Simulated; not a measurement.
**C₂H₃BrCuF (SMILES C[C+](F)[Cu-][Br]): density, localisation and related maps**

Input file:

```
crystal:
  periodic: [false, false, false]
  atoms:
    - symbol: C
      position_ang: [-0.368126, 0.406102, 0.714466]
    - symbol: C
      position_ang: [0.712983, -0.527169, 1.064685]
    - symbol: Br
      position_ang: [3.231969, -2.322540, -1.584290]
    - symbol: Cu
      position_ang: [1.882462, -1.363170, -0.097358]
    - symbol: F
      position_ang: [0.725424, -0.745907, 2.350224]
    - symbol: H
      position_ang: [-1.212151, -0.234948, 0.387808]
    - symbol: H
      position_ang: [-0.705671, 1.022945, 1.561070]
    - symbol: H
      position_ang: [-0.094054, 1.010611, -0.161423]
basis:
  gaussian: {orbitals: def2-TZVPD}
hamiltonian: {xc: pbe0}
output: {forces: true, orbitals: {seedname: orbitals}}
```

Command:

```sh
dft run input.yaml --threads 2 --pin off --max-ram 4350MiB --events-out events.jsonl --progress --plain --runs-dir runs
```

Geometry: PBE0-D3(BJ)/def2-SVP.

Theory: isolated molecule in a Gaussian basis; Kohn-Sham density functional theory, functional PBE0.

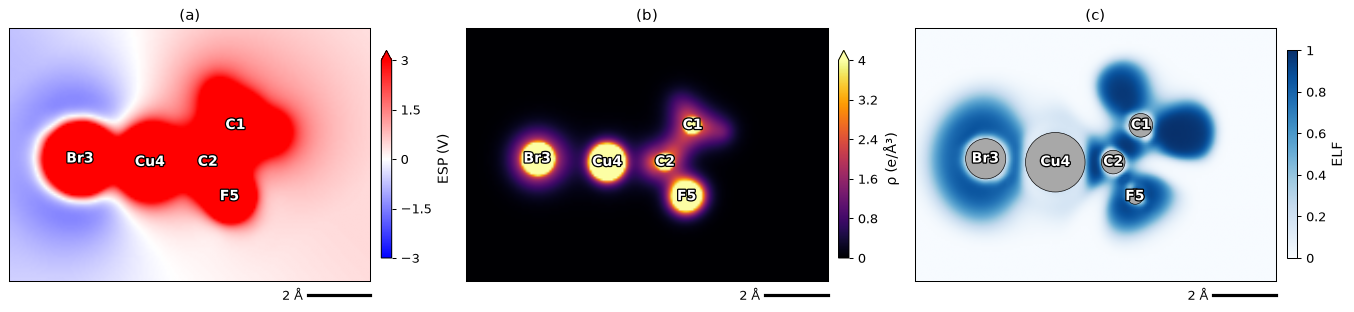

Figure 1. (a) electrostatic potential; (b) electron density; (c) ELF on the plane of atoms Cu4, C2 and F5. Grey discs cover the atomic cores in the ELF map.

Question: What do the fields say about this system?

Answer:
- Atoms in the plane: C, Br, Cu and F.
- C–F (1.30 Å): the density is about 2.6 e/Å³ at the midpoint; the ELF peaks at about 0.85 between the atoms: a polar covalent bond.
- C–C (1.47 Å): ρ is about 1.9 e/Å³ halfway; the ELF peaks at about 0.95 between the atoms (localised, covalent bonding).
- C–Cu (1.85 Å): ρ is about 0.93 e/Å³ halfway; the ELF peaks at about 0.95 in the valence shell of C, 0.6 Å from its nucleus, and is about 0.30 at the midpoint.
- Cu–Br (2.23 Å): the density is about 0.66 e/Å³ at the midpoint; the ELF peaks at about 0.75 in the valence shell of Br, 0.9 Å from its nucleus, and is about 0.55 at the midpoint.
- The ELF also peaks beside F5, away from the bonds: lone-pair regions.
- In this plane, outside the dense part of the molecule, the potential is most negative (−1.4 V) near Br3.

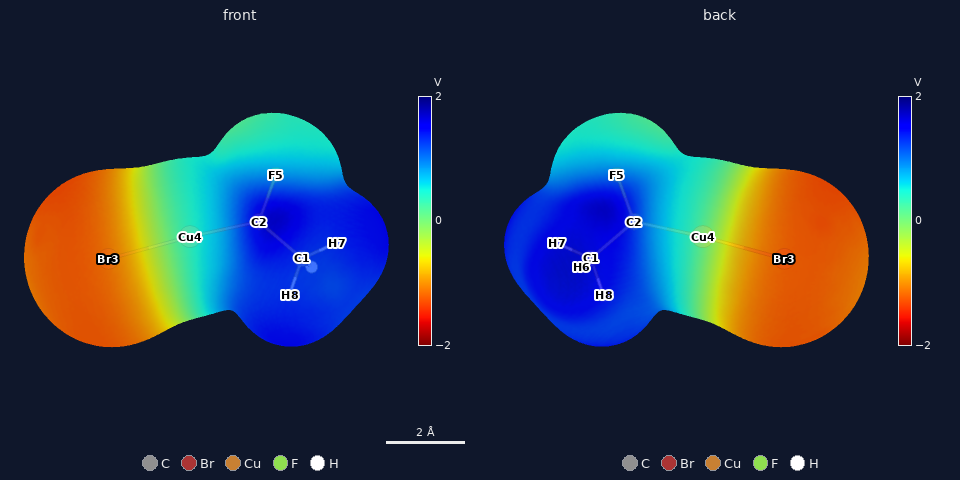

Figure 2. The molecular electrostatic potential painted on the density surface at 0.001 e/bohr³, seen from the front and from behind; the colour scale runs from red (negative) to blue (positive).

Question: Describe the electrostatic potential map.

Answer: The most negative region (about −1.3 V) lies over Br3, the most positive (about +1.7 V) over C2 and H6.

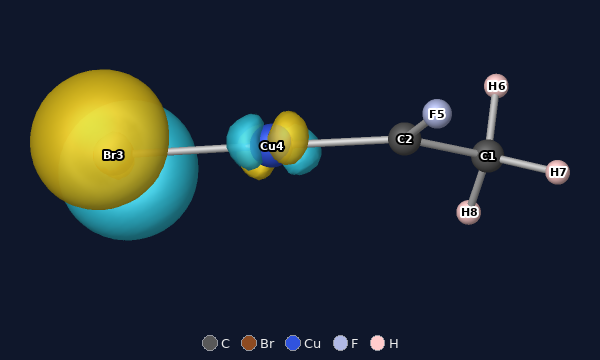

Figure 3. One frontier orbital at ±0.2 Å⁻³ᐟ² (yellow and cyan are the two phases), seen from one side.

Question: Which orbital is it: HOMO or LUMO?

Answer: The HOMO, at −7.02 eV. By Hirshfeld shares it lies mainly on Br3 (about 85 %) and Cu4 (about 15 %); largely a lone pair of Br3.

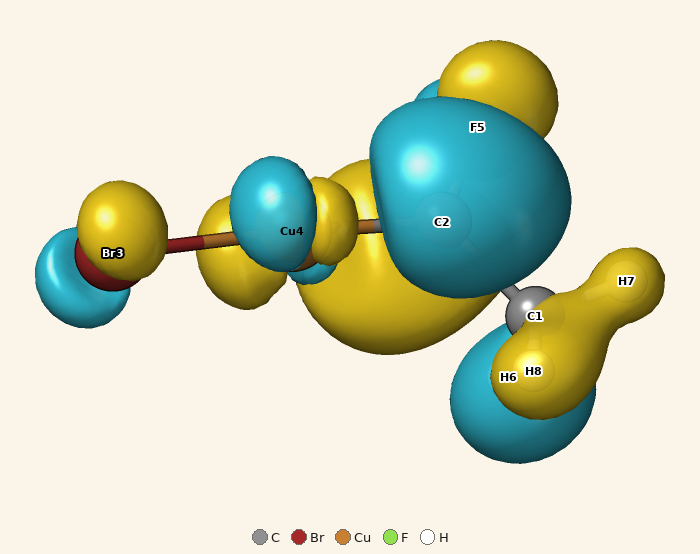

Figure 4. The LUMO at ±0.08 Å⁻³ᐟ² (yellow and cyan are the two phases), seen at a tilt.

Question: Describe this orbital and give its energy.

Answer: It lies mainly on C2 (about 50 %), Cu4 (about 15 %), F5 (about 10 %) and C1 (about 10 %). Its energy is −3.60 eV.

Cost: the run behind this (8 atoms in its input) took 16 s of wall time on 2 threads of Arm Neoverse V1. The host was shared with other jobs. The program was a development build.
